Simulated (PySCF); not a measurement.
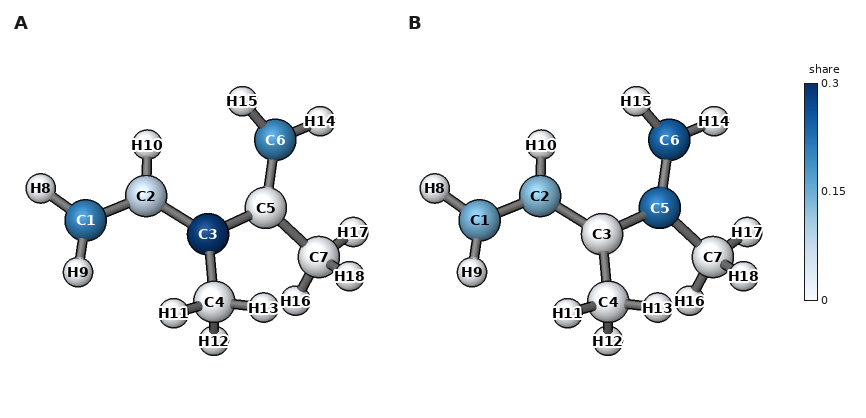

Each panel colours the atoms by their Löwdin share in one orbital (up to four of the largest shares; other atoms are shown as zero). The species has charge +1 and is a spin singlet. The geometry was computed by an optimisation with GFN2-xTB. No frequency run is at hand to confirm it as a minimum. Method: PBE0/def2-SVPD (PySCF 2.14.0).

> The panels show the HOMO, LUMO, in some order. Which is which?

A: LUMO, −8.56 eV; C3 0.29, C1 0.20, C6 0.19, C2 0.07
B: HOMO, −12.69 eV; C6 0.24, C5 0.23, C1 0.14, C2 0.13

Time and hardware: the TDDFT PBE0/def2-SVPD run behind this (18 atoms in its input) took 77 s (wall time) on one thread of Arm Neoverse N1, with a peak memory of 0.88 GiB. The host was shared with other jobs.
